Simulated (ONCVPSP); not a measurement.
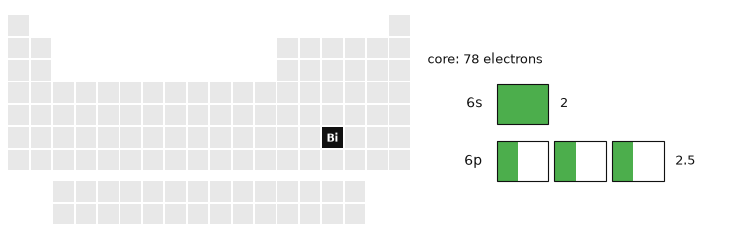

Fig. 1: Left, the place of bismuth in the periodic table; right, the valence shells of the reference configuration: a box for each of the 2l + 1 orbitals, shaded by the share of the shell that is filled, with the electron count at the right.

# Pseudopotential generation for Bi

- system: bismuth (Bi, Z = 83), core [Xe] 4f14 5d10, reference valence 6s2 6p2.5 (an ion of charge +0.5), valence charge 5.
- method: ONCV potential, PBE, fully relativistic, made with ONCVPSP 4.0.1

### Input file
```
# ATOM AND REFERENCE CONFIGURATION
# atsym  z   nc   nv     iexc    psfile
  Bi 83.00   13    2        4      upf
#
#   n    l    f
    1    0    2.00
    2    0    2.00
    2    1    6.00
    3    0    2.00
    3    1    6.00
    3    2   10.00
    4    0    2.00
    4    1    6.00
    4    2   10.00
    4    3   14.00
    5    0    2.00
    5    1    6.00
    5    2   10.00
    6    0    2.00
    6    1    2.50
#
# PSEUDOPOTENTIAL AND OPTIMIZATION
# lmax
    1
#
#   l,   rc,      ep,       ncon, nbas, qcut
    0    1.60    0.00    4    8    4.40
    1    2.60    0.00    4    7    2.50
#
# LOCAL POTENTIAL
# lloc, lpopt,  rc(5),   dvloc0
    0    5    1.60    0.00
#
# VANDERBILT-KLEINMAN-BYLANDER PROJECTORs
# l, nproj, debl
    0    0    0.70
    1    2    2.30
#
# MODEL CORE CHARGE
# icmod, fcfact, rcfact
    3    1.50    1.35
#
# LOG DERIVATIVE ANALYSIS
# epsh1, epsh2, depsh
   -2.00    5.00    0.02
#
# OUTPUT GRID
# rlmax, drl
    6.00    0.01
#
# TEST CONFIGURATIONS
# ncnf
    4
# nvcnf
#   n    l    f
    2
    6    0    2.00
    6    1    3.00
#
    2
    6    0    2.00
    6    1    2.00
#
    2
    6    0    2.00
    6    1    1.00
#
    2
    6    0    0.00
    6    1    5.00
#
```

Hardware: 1 CPU thread, shared host.

Run as:
```bash
oncvpspr.x < Bi.dat > Bi.out
```

### Log (extracts)
```
ONCVPSP  (Optimized Norm-Conservinng Vanderbilt PSeudopotential)
relativistic version 4.0.1

#   n    l    f        energy (Ha)
    1    0    2.00    -3.3267811D+03
    2    0    2.00    -5.9728915D+02
    2    1    6.00    -4.8850989D+02    -5.7377577D+02
    3    0    2.00    -1.4426202D+02
    3    1    6.00    -1.1456731D+02    -1.3365919D+02
    3    2   10.00    -9.3191847D+01    -9.7238104D+01
    4    0    2.00    -3.3217783D+01
    4    1    6.00    -2.3905577D+01    -2.8610390D+01
    4    2   10.00    -1.5547232D+01    -1.6425088D+01
    4    3   14.00    -5.6391342D+00    -5.8408772D+00
    5    0    2.00    -5.9205060D+00
    5    1    6.00    -3.4193411D+00    -4.3249618D+00
    5    2   10.00    -1.0887602D+00    -1.1990096D+00
    6    0    2.00    -6.6405984D-01
    6    1    2.50    -2.6867350D-01    -3.4625107D-01

Reference configufation results
  iterations    20
  all-electron total energy (Ha)   -2.15813445D+04

Begin loop to  construct optimized pseudo wave functions
and semi-local pseudopoentials for all angular momenta

Calculating optimized projector #   1

 for l=   0

    Fraction of norm inside rc  0.211538
    Optimizing pswf for qcut=   4.39 a_B^-1,  ecut=   9.66 Ha
    Residual kinetic energy error=  2.48D-03 Ha
 ERROR pspot:  first pseudo wave function has node,          program will stop
 ERROR pspot: try changing psp parameters for this l
```

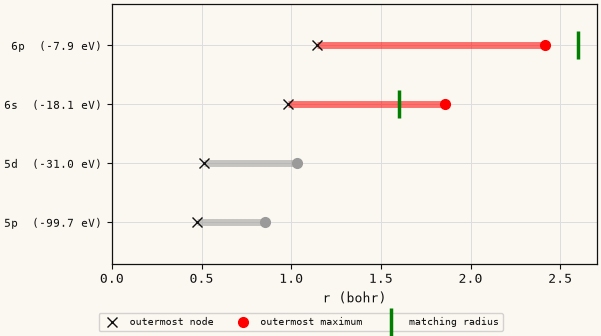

Fig. 2: Outer shells of the all-electron reference atom: each bar runs from the outermost node (or the nucleus) to the outermost maximum of u(r); the tick is the radius chosen for the pseudo-wave. Shells without a tick have no pseudo-wave of their own. Levels, nodes and maxima are from ld1.x, scalar-relativistic.

- Radii against the shells: 6s: 1.60 bohr, between node and maximum; 6p: 2.60 bohr, outside the maximum.

### What the run reported

| quantity | value |
| --- | --- |
| outcome | ended with an error |

### Diagnosis

The generator stopped with the message “ERROR pspot: first pseudo wave function has node, program will stop”. In words: the optimised pseudo-wave of the first projector has a node, so the radial equation cannot be inverted for a potential. It was at work on the s channel when it stopped.

The ONCVPSP run behind this lasted 0.28 s of wall time on one thread (processor not recorded).
